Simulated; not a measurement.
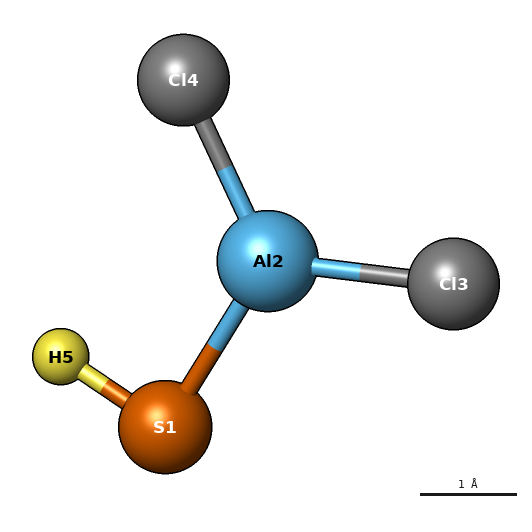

Orthographic view with a scale bar. Computed geometry: PBE0-D4/def2-TZVP optimisation. No frequency run is at hand to confirm it as a minimum.

Write Cartesian coordinates in Å in the frame of the picture: x to the right, y up, z towards the viewer, origin at the mean of the atomic positions.

```xyz
5
AlCl2HS
S   -0.63  -1.51  -0.51
Al   0.43   0.22   0.21
Cl   2.37  -0.02   0.92
Cl  -0.44   2.10   0.20
H   -1.72  -0.78  -0.81
```

The PBE0-D4/def2-TZVP relaxation behind this (5 atoms in its input) took 18 s on 4 threads of Arm Neoverse N1. The host was shared, and the program was a development build.
